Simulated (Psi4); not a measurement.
# Energy and gradient calculation, with input and output: SnF$_{4}$

System: SnF$_{4}$, multiplicity 3.
Method: M06-L/def2-SVP, UKS, core potentials def2 (Psi4 1.11).

The geometry is that of the parent species in another charge or spin state. The geometry comes from this level: PBE0-D4/def2-TZVP.

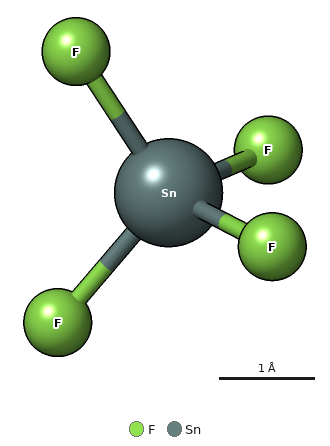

Fig. 1: The structure (ball-and-stick view, seen on its broad side). Sticks mark near contacts. Bond lengths as drawn: F–Sn 1.88 Å.

Input file (job.inp)
```
memory 2200 MB

molecule system {
  0 3
  F
  Sn 1 1.876341
  F 2 1.876294 1 109.4565
  F 2 1.876316 3 109.4814 1 120.00498
  F 2 1.876359 3 109.48346 1 -120.00533
  units angstrom
  symmetry c1
  no_reorient
  no_com
}

set basis def2-SVP
set reference uks
set puream true
set e_convergence 1e-09
set d_convergence 1e-08
set scf_type pk
set dft_radial_points 99
set dft_spherical_points 590
set maxiter 100

e_tot, wfn = gradient('m06-l', return_wfn=True)
oeprop(wfn, 'QUADRUPOLE', 'MULLIKEN_CHARGES', 'LOWDIN_CHARGES')
print_variables()
```

Machine: 1 thread of Intel Xeon @ 2.50GHz (Skylake/Cascade Lake), 160 GiB of memory available, shared host.

Launch command:
```bash
psi4 job.inp job.out -n 1
```

Output
```
Psi4 1.11 release

gradient() will perform analytic gradient computation.

   => Loading Basis Set <=

    Name: DEF2-SVP
    Role: ORBITAL
    Keyword: BASIS

    !!!  WARNING: ECP capability is in beta. Please check occupations closely.  !!!

         ---------------------------------------------------------
                                   SCF
                              UKS Reference
                        1 Threads,   2098 MiB Core
         ---------------------------------------------------------

  ==> Geometry <==

    Molecular point group: c1
    Full point group: C1

    Geometry (in Angstrom), charge = 0, multiplicity = 3:

       Center              X                  Y                   Z               Mass
    ------------   -----------------  -----------------  -----------------  -----------------
         F           -0.000000990890    -0.000025469966    -1.876330903984    18.998403162730
         SN          -0.000000990890    -0.000025469966     0.000010096016   119.902201630000
         F           -0.000000990890    -1.769173047478     0.624986914323    18.998403162730
         F           -1.531833455071     0.884639825958     0.625644452270    18.998403162730
         F            1.531841690533     0.884719436841     0.625635819695    18.998403162730

  Running in c1 symmetry.

  Rotational constants: A =      0.09453  B =      0.09450  C =      0.09450 [cm^-1]
  Rotational constants: A =   2834.04403  B =   2833.17452  C =   2833.10281 [MHz]
  Nuclear repulsion =  307.301561995961947

  Charge       = 0
  Multiplicity = 3
  Electrons    = 58
  Nalpha       = 30
  Nbeta        = 28

  ==> Algorithm <==

  SCF Algorithm Type is PK.
  DIIS enabled.
  MOM disabled.
  Fractional occupation disabled.
  Guess Type is SAD.
  Energy threshold   = 1.00e-09
  Density threshold  = 1.00e-08
  Integral threshold = 1.00e-12

  ==> Primary Basis <==

  Basis Set: DEF2-SVP
    Blend: DEF2-SVP
    Number of shells: 34
    Number of basis functions: 82
    Number of Cartesian functions: 88
    Spherical Harmonics?: true
    Max angular momentum: 2

  Core potential: DEF2-SVP
    Number of shells: 4
    Number of ECP primitives: 18
    Number of ECP core electrons: 28
    Max angular momentum: 3

  ==> DFT Potential <==

   => LibXC <=

    Version 7.1.2

   => Composite Functional: M06-L <=

    M06-L Meta-GGA XC Functional

    Deriv               =              1
    GGA                 =           TRUE
    Meta                =           TRUE

    Exchange Hybrid     =          FALSE
    MP2 Hybrid          =          FALSE

   => Exchange Functionals <=

    1.0000   XC_MGGA_X_M06_L

   => Correlation Functionals <=

    1.0000   XC_MGGA_C_M06_L

   => LibXC Density Thresholds  <==

    XC_MGGA_C_M06_L:  1.00E-12
    XC_MGGA_X_M06_L:  1.00E-15

   => Molecular Quadrature <=

    Radial Scheme          =       TREUTLER
    Pruning Scheme         =           NONE
    Nuclear Scheme         =       TREUTLER

    Blocking Scheme        =         OCTREE
    BS radius alpha        =              1
    Pruning alpha          =              1
    Radial Points          =             99
    Spherical Points       =            590
    Total Points           =         280510
    Total Blocks           =           2117
    Max Points             =            256
    Max Functions          =             79
    Weights Tolerance      =       1.00E-15

  ==> Integral Setup <==

  Using in-core PK algorithm.
   Calculation information:
      Number of atoms:                   5
      Number of AO shells:              34
      Number of primitives:             71
      Number of atomic orbitals:        88
      Number of basis functions:        82

      Integral cutoff                 1.00e-12
      Number of threads:                 1

  Performing in-core PK
  Using 11583812 doubles for integral storage.
  We computed 147242 shell quartets total.
  Whereas there are 177310 unique shell quartets.

  ==> DiskJK: Disk-Based J/K Matrices <==

    J tasked:                  Yes
    K tasked:                   No
    wK tasked:                  No
    Memory [MiB]:              454
    Schwarz Cutoff:          1E-12

  Cached 100.0% of DFT collocation blocks in 1.093 [GiB].

  Minimum eigenvalue in the overlap matrix is 4.3652461431E-02.
  Reciprocal condition number of the overlap matrix is 1.3228915049E-02.
    Using symmetric orthogonalization.

  ==> Pre-Iterations <==

  SCF Guess: Superposition of Atomic Densities via on-the-fly atomic UHF (no occupation information).

   -------------------------
    Irrep   Nso     Nmo
   -------------------------
     A         82      82
   -------------------------
    Total      82      82
   -------------------------

  ==> Iterations <==

                        Total Energy        Delta E     RMS |[F,P]|

   @UKS iter SAD:  -611.65778707435470   -6.11658e+02   0.00000e+00
   @UKS iter   1:  -613.13896399770101   -1.48118e+00   8.82588e-03 DIIS/ADIIS
   @UKS iter   2:  -611.79308004403049    1.34588e+00   2.32222e-02 DIIS/ADIIS
   @UKS iter   3:  -613.05407221263454   -1.26099e+00   8.93274e-03 DIIS/ADIIS
   @UKS iter   4:  -613.05515193599251   -1.07972e-03   9.00085e-03 DIIS/ADIIS
   @UKS iter   5:  -613.20497277787968   -1.49821e-01   5.82703e-03 DIIS/ADIIS
   @UKS iter   6:  -613.17460841509796    3.03644e-02   6.14968e-03 DIIS/ADIIS
   @UKS iter   7:  -613.14798841264178    2.66200e-02   6.66781e-03 DIIS/ADIIS
   @UKS iter   8:  -613.28558778749698   -1.37599e-01   3.35658e-03 DIIS/ADIIS
   @UKS iter   9:  -613.22724824062368    5.83395e-02   5.24389e-03 DIIS/ADIIS
[... 77 lines of further cycles ...]
   @UKS iter  87:  -613.33126922257907   -2.28044e-09   2.21608e-07 DIIS
   @UKS iter  88:  -613.33126922425208   -1.67302e-09   1.59089e-07 DIIS
   @UKS iter  89:  -613.33126922482177   -5.69685e-10   3.28486e-07 DIIS
   @UKS iter  90:  -613.33126922529289   -4.71118e-10   1.45240e-07 DIIS
   @UKS iter  91:  -613.33126922688052   -1.58764e-09   2.39213e-07 DIIS
   @UKS iter  92:  -613.33126922770896   -8.28436e-10   1.70839e-07 DIIS
   @UKS iter  93:  -613.33126922780548   -9.65201e-11   7.07973e-08 DIIS
   @UKS iter  94:  -613.33126922781730   -1.18234e-11   4.74493e-08 DIIS
   @UKS iter  95:  -613.33126922782401   -6.70752e-12   2.18733e-08 DIIS
   @UKS iter  96:  -613.33126922782526   -1.25056e-12   4.48785e-09 DIIS
  Energy and wave function converged.

  ==> Post-Iterations <==

   Electrons on quadrature grid:
      Nalpha   =   29.9999980667 ; deviation = -1.933e-06
      Nbeta    =   27.9999988111 ; deviation = -1.189e-06
      Ntotal   =   57.9999968778 ; deviation = -3.122e-06

   @Spin Contamination Metric:   5.033996955E-03
   @S^2 Expected:                2.000000000E+00
   @S^2 Observed:                2.005033997E+00
   @S   Expected:                1.000000000E+00
   @S   Observed:                1.000000000E+00

    Orbital Energies [Eh]
    ---------------------

    Alpha Occupied:

       1A    -24.533358     2A    -24.533351     3A    -24.533337
       4A    -24.533320     5A     -5.070213     6A     -3.424893
       7A     -3.424888     8A     -3.424728     9A     -1.184855
      10A     -1.184830    11A     -1.184772    12A     -1.178693
      13A     -1.033123    14A     -1.032536    15A     -1.012498
      16A     -1.012487    17A     -1.012448    18A     -0.542134
      19A     -0.462664    20A     -0.462508    21A     -0.457835
      22A     -0.430603    23A     -0.423769    24A     -0.422531
      25A     -0.422409    26A     -0.409456    27A     -0.407772
      28A     -0.403331    29A     -0.403289    30A     -0.156404

    Alpha Virtual:

      31A      0.016780    32A      0.016814    33A      0.019787
      34A      0.187525    35A      0.258843    36A      0.258860
      37A      0.260323    38A      0.375063    39A      0.380831
      40A      0.521069    41A      0.521126    42A      0.522279
      43A      1.097834    44A      1.108635    45A      1.108746
      46A      1.152014    47A      1.152132    48A      1.154814
      49A      1.176689    50A      1.257339    51A      1.257381
      52A      1.264047    53A      1.287773    54A      1.301867
      55A      1.657851    56A      1.657935    57A      1.658129
      58A      1.662375    59A      2.984560    60A      2.996153
      61A      2.996268    62A      3.010984    63A      3.011129
      64A      3.018684    65A      3.018928    66A      3.021010
      67A      3.021688    68A      3.021709    69A      3.022347
      70A      3.073321    71A      3.073344    72A      3.083967
      73A      3.103036    74A      3.153162    75A      3.169193
      76A      3.191040    77A      3.200021    78A      3.200212
      79A     15.337446    80A     15.337886    81A     15.338238
      82A     52.013705

    Beta Occupied:

       1A    -24.521057     2A    -24.521051     3A    -24.521034
       4A    -24.521023     5A     -5.067495     6A     -3.421732
       7A     -3.421727     8A     -3.421547     9A     -1.154327
      10A     -1.154318    11A     -1.154307    12A     -1.144104
      13A     -1.026446    14A     -1.025927    15A     -1.001972
      16A     -1.001963    17A     -1.001924    18A     -0.519456
      19A     -0.435678    20A     -0.433767    21A     -0.433696
      22A     -0.394210    23A     -0.389890    24A     -0.387816
      25A     -0.387791    26A     -0.380330    27A     -0.377074
      28A     -0.376928

    Beta Virtual:

      29A     -0.371648    30A     -0.128826    31A      0.022270
      32A      0.022616    33A      0.022693    34A      0.153940
      35A      0.240587    36A      0.240609    37A      0.240681
      38A      0.389872    39A      0.391425    40A      0.532634
      41A      0.532695    42A      0.534409    43A      1.122209
      44A      1.122270    45A      1.128161    46A      1.166818
      47A      1.168281    48A      1.168311    49A      1.187544
      50A      1.271877    51A      1.275334    52A      1.275386
      53A      1.309037    54A      1.315531    55A      1.676534
      56A      1.676739    57A      1.677028    58A      1.681280
      59A      3.019131    60A      3.019252    61A      3.021209
      62A      3.043010    63A      3.043093    64A      3.045492
      65A      3.046860    66A      3.048471    67A      3.054444
      68A      3.056142    69A      3.056191    70A      3.104288
      71A      3.104828    72A      3.104883    73A      3.126525
      74A      3.187602    75A      3.188906    76A      3.220950
      77A      3.221059    78A      3.224791    79A     15.340714
      80A     15.341308    81A     15.341500    82A     52.017633

    Final Occupation by Irrep:
              A
    DOCC [    28 ]
    SOCC [     2 ]
    NA   [    30 ]
    NB   [    28 ]

  @UKS Final Energy:  -613.33126922782526

   => Energetics <=

    Nuclear Repulsion Energy =            307.3015619959619471
    One-Electron Energy =               -1546.2573380113267376
    Two-Electron Energy =                 685.8303224483183840
    DFT Exchange-Correlation Energy =     -60.2058156607788959
    Empirical Dispersion Energy =           0.0000000000000000
    VV10 Nonlocal Energy =                  0.0000000000000000
    Total Energy =                       -613.3312692278252598

  UHF NO Occupations:
  HONO-2 :   28  A 1.9993287
  HONO-1 :   29  A 1.0000000
  HONO-0 :   30  A 1.0000000
  LUNO+0 :   31  A 0.0006713
  LUNO+1 :   32  A 0.0006647
  LUNO+2 :   33  A 0.0003378
  LUNO+3 :   34  A 0.0001466

Computation Completed

Properties will be evaluated at   0.000000,   0.000000,   0.000000 [a0]

Properties computed using the SCF density matrix

 Multipole Moments:

 ------------------------------------------------------------------------------------
     Multipole            Electronic (a.u.)      Nuclear  (a.u.)        Total (a.u.)
 ------------------------------------------------------------------------------------

 L = 1.  Multiply by 2.5417464519 to convert [e a0] to [Debye]
 Dipole X            :         -0.0002698            0.0000652           -0.0002046
 Dipole Y            :         -0.0016436            0.0016750            0.0000314
 Dipole Z            :          0.0001617           -0.0006639           -0.0005023
 Magnitude           :                                                    0.0005433

 ------------------------------------------------------------------------------------

	total time  =        165 seconds =       2.75 minutes

         ------------------------------------------------------------
                                   SCF GRAD
         ------------------------------------------------------------

  ==> Geometry <==

    Molecular point group: c1
    Full point group: C1

    Geometry (in Angstrom), charge = 0, multiplicity = 3:

       Center              X                  Y                   Z               Mass
    ------------   -----------------  -----------------  -----------------  -----------------
         F           -0.000000990890    -0.000025469966    -1.876330903984    18.998403162730
         SN          -0.000000990890    -0.000025469966     0.000010096016   119.902201630000
         F           -0.000000990890    -1.769173047478     0.624986914323    18.998403162730
         F           -1.531833455071     0.884639825958     0.625644452270    18.998403162730
         F            1.531841690533     0.884719436841     0.625635819695    18.998403162730

  Nuclear repulsion =  307.301561995961947

  ==> Basis Set <==

  Basis Set: DEF2-SVP
    Blend: DEF2-SVP
    Number of shells: 34
    Number of basis functions: 82
    Number of Cartesian functions: 88
    Spherical Harmonics?: true
    Max angular momentum: 2

  Core potential: DEF2-SVP
    Number of shells: 4
    Number of ECP primitives: 18
    Number of ECP core electrons: 28
    Max angular momentum: 3

  ==> DirectJKGrad: Integral-Direct SCF Gradients <==

    Gradient:                    1
    J tasked:                  Yes
    K tasked:                   No
    wK tasked:                  No
    Integrals threads:           1
    Schwarz Cutoff:          1E-12

  ==> DFT Potential <==

   => LibXC <=

    Version 7.1.2

   => Composite Functional: M06-L <=

    M06-L Meta-GGA XC Functional

    Deriv               =              1
    GGA                 =           TRUE
    Meta                =           TRUE

    Exchange Hybrid     =          FALSE
    MP2 Hybrid          =          FALSE

   => Exchange Functionals <=

    1.0000   XC_MGGA_X_M06_L

   => Correlation Functionals <=

    1.0000   XC_MGGA_C_M06_L

   => LibXC Density Thresholds  <==

    XC_MGGA_C_M06_L:  1.00E-12
    XC_MGGA_X_M06_L:  1.00E-15

   => Molecular Quadrature <=

    Radial Scheme          =       TREUTLER
    Pruning Scheme         =           NONE
    Nuclear Scheme         =       TREUTLER

    Blocking Scheme        =         OCTREE
    BS radius alpha        =              1
    Pruning alpha          =              1
    Radial Points          =             99
    Spherical Points       =            590
    Total Points           =         280510
    Total Blocks           =           2117
    Max Points             =            256
    Max Functions          =             79
    Weights Tolerance      =       1.00E-15

  -Total Gradient:
     Atom            X                  Y                   Z
    ------   -----------------  -----------------  -----------------
       1        0.001234873720     0.000598473938     0.095859555940
       2       -0.000036282448    -0.000001667286    -0.000037796426
       3       -0.001079525993     0.090559428971    -0.031240364547
       4        0.077838928103    -0.046234821423    -0.031283760073
       5       -0.077755718459    -0.044933732463    -0.033168286719

	total time  =          8 seconds =       0.13 minutes

Properties will be evaluated at   0.000000,   0.000000,   0.000000 [a0]
OEProp: No title given, name of density matrix used for the following properties is 'SCF alpha density'

 Multipole Moments:

 ------------------------------------------------------------------------------------
     Multipole            Electronic (a.u.)      Nuclear  (a.u.)        Total (a.u.)
 ------------------------------------------------------------------------------------

 L = 1.  Multiply by 2.5417464519 to convert [e a0] to [Debye]
 Dipole X            :         -0.0002698            0.0000652           -0.0002046
 Dipole Y            :         -0.0016436            0.0016750            0.0000314
 Dipole Z            :          0.0001617           -0.0006639           -0.0005023
 Magnitude           :                                                    0.0005433

 L = 2.  Multiply by 1.3450342976 to convert [e a0^2] to [Debye ang]
 Quadrupole XX       :       -184.3106427          150.8327589          -33.4778838
 Quadrupole XY       :         -0.0838757            0.0042100           -0.0796657
 Quadrupole XZ       :          0.1118253           -0.0002196            0.1116057
 Quadrupole YY       :       -184.2961906          150.9046448          -33.3915458
 Quadrupole YZ       :          0.0194952            0.0424228            0.0619180
 Quadrupole ZZ       :       -184.2977159          150.8656944          -33.4320214
 Traceless XX        :         -0.0091263           -0.0349405           -0.0440668
 Traceless YY        :          0.0053258            0.0369454            0.0422712
 Traceless ZZ        :          0.0038005           -0.0020050            0.0017956

 ------------------------------------------------------------------------------------
  Mulliken Charges: (a.u.)
   Center  Symbol    Alpha    Beta     Spin     Total
       1     F     4.82124  4.48815  0.33309 -0.30939
       2    SN    10.71505 10.04706  0.66799  1.23789
       3     F     4.82121  4.48835  0.33286 -0.30956
       4     F     4.82123  4.48822  0.33300 -0.30945
       5     F     4.82127  4.48821  0.33305 -0.30948

   Total alpha = 30.00000, Total beta = 28.00000, Total charge =  0.00000

  Lowdin Charges: (a.u.)
   Center  Symbol    Alpha    Beta     Spin     Total
       1     F     4.77619  4.40962  0.36657 -0.18582
       2    SN    10.89527 10.36113  0.53414  0.74360
       3     F     4.77615  4.40983  0.36633 -0.18598
       4     F     4.77618  4.40971  0.36647 -0.18589
       5     F     4.77621  4.40971  0.36649 -0.18592

  Total alpha = 30.00000, Total beta = 28.00000, Total charge =  0.00000

  Variable Map:
  ----------------------------------------------------------------------------
  "CURRENT ENERGY"              =>    -613.331269227825
  "CURRENT REFERENCE ENERGY"    =>    -613.331269227825
  "DD SOLVATION ENERGY"         =>       0.000000000000
  "DFT FUNCTIONAL TOTAL ENERGY" =>    -613.331269227825
  "DFT TOTAL ENERGY"            =>    -613.331269227825
  "DFT VV10 ENERGY"             =>       0.000000000000
  "DFT XC ENERGY"               =>     -60.205815660779
  "GRID ELECTRONS ALPHA"        =>      29.999998066706
  "GRID ELECTRONS BETA"         =>      27.999998811053
  "GRID ELECTRONS TOTAL"        =>      57.999996877759
  "NUCLEAR REPULSION ENERGY"    =>     307.301561995962
  "ONE-ELECTRON ENERGY"         =>   -1546.257338011327
  "PCM POLARIZATION ENERGY"     =>       0.000000000000
  "PE ENERGY"                   =>       0.000000000000
  "SCF ITERATION ENERGY"        =>    -613.331269227825
  "SCF ITERATIONS"              =>      96.000000000000
  "SCF TOTAL ENERGY"            =>    -613.331269227825
  "TWO-ELECTRON ENERGY"         =>     685.830322448318
  "XC GRID RADIAL POINTS"       =>      99.000000000000
  "XC GRID SPHERICAL POINTS"    =>     590.000000000000
  "XC GRID TOTAL POINTS"        =>  280510.000000000000

  Array Variable Map:
  ----------------------------------------------------------------------------
  "CURRENT DIPOLE"              =>      -0.000204646848 ... -0.000502266507 1 by 3
  "CURRENT GRADIENT"            =>       0.001234873720 ... -0.033168286719 5 by 3
  "DFT TOTAL GRADIENT"          =>       0.001234873720 ... -0.033168286719 5 by 3
  "DIPOLE"                      =>      -0.000204646848 ... -0.000502266507 1 by 3
  "QUADRUPOLE"                  =>     -33.477883808574 ... -33.432021426782 1 by 6
  "SCF DIPOLE"                  =>      -0.000204646848 ... -0.000502266507 1 by 3
  "SCF TOTAL ENERGIES"          =>    -611.657787074355 ... -613.331269227825 1 by 97
  "SCF TOTAL GRADIENT"          =>       0.001234873720 ... -0.033168286719 5 by 3

    Psi4 run time: 0:02:53.20
```

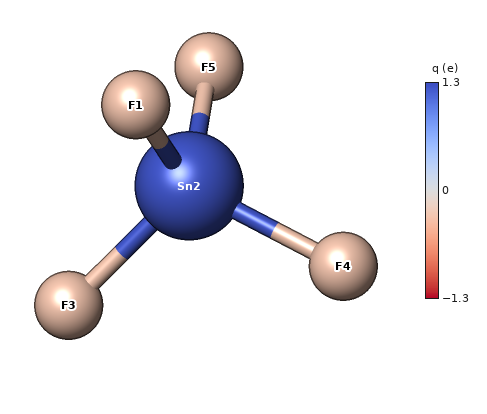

Fig. 2: Mulliken charges, as the colour of each atom (ball-and-stick view, seen at a tilt; atoms are numbered from 1 in the order of the input). By element: F −0.31 and Sn +1.24 e.

Results in brief

```csv
quantity,value
outcome,converged
total energy,−613.331269 hartree
basis functions,82
largest force,4.930 eV/Å
⟨S²⟩,2.005
dipole moment,0.00 D
wall time,2.9 min
peak memory,1.4 GiB
```
